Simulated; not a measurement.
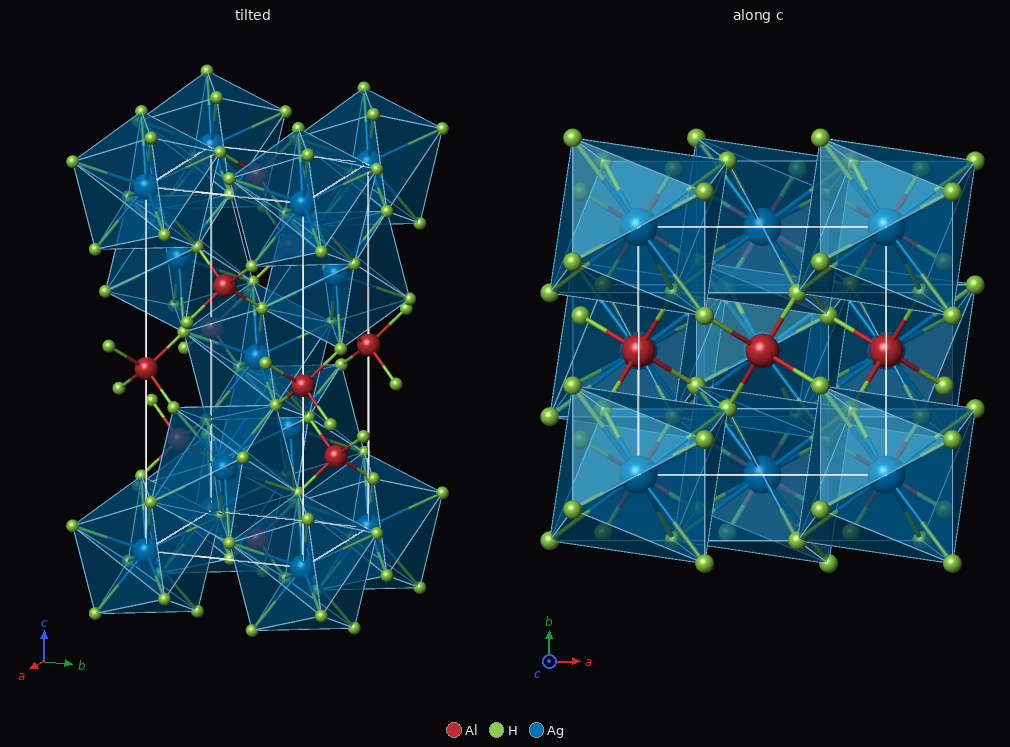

The image is a polyhedral drawing of a crystal, viewed slightly off an axis and along the c axis. The box is the conventional unit cell; atoms on or close to its faces, edges and corners are drawn wherever they repeat. Some atoms of the next cells are drawn as well. Cell: a = 5.03 Å, b = 5.03 Å, c = 11.15 Å, α = 90.00°, β = 90.00°, γ = 90.00°.

About the cell: it is a generated cell, made by putting these elements into a known structure type (the compound may or may not exist in this form), and it is unrelaxed. It was run through an electronic-structure code as a DFT input.

Characterise what is shown.

The stoichiometry is AlAgH4. Space group: I4_1/a (No. 88). Lattice: body-centred tetragonal. One cell contains 4 Al, 4 Ag, 16 H, 24 atoms in all. The neighbours of Al are four H in a tetrahedral arrangement at about 1.6 Å. The H atoms are each bonded to two Ag and one Al (about 2.4 Å to Ag, 1.6 Å to Al). Ag bonds to eight H at about 2.4 Å. The bonds build a three-dimensional framework.

Method: DFT, PAW plane waves, r2SCAN; plane waves up to 500 eV, k-points about 0.23 Å⁻¹ apart, Methfessel-Paxton smearing of 0.12 eV, no spin polarisation.

What does the calculation say: metal or gapped?

A semiconductor at this level, with a gap of 2.27 eV on the k-mesh.

What does a Bader analysis give?

Al +2.27 e; Ag +0.56 e; H -0.71 e.

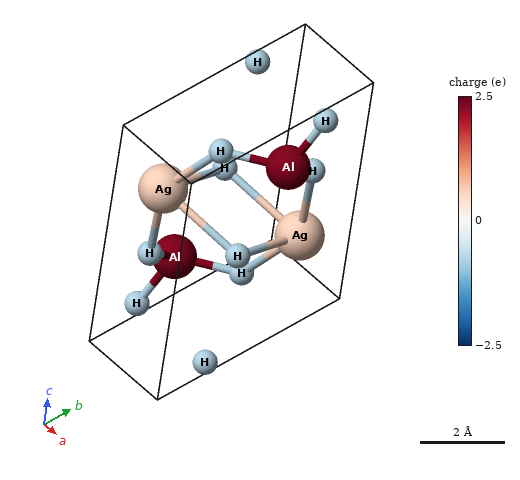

The atoms coloured by those charges. The run's cell of 12 atoms is drawn, so axes and origin can differ from the first picture.

Does this geometry sit at a stationary point of the energy?

No. The largest force is 0.27 eV/Å, on H. The pressure is -3.9 GPa, so the cell would contract.

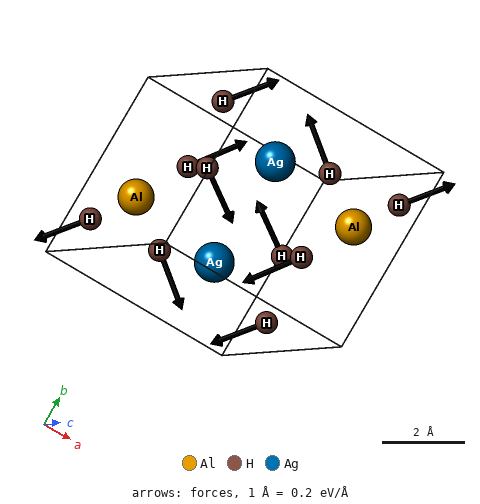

The forces as arrows. The run's cell of 12 atoms is drawn, so axes and origin can differ from the first picture.

Timing: the run behind this (12 atoms in its input) took 2.5 min of wall time on one thread (processor not recorded). The program was a development build.
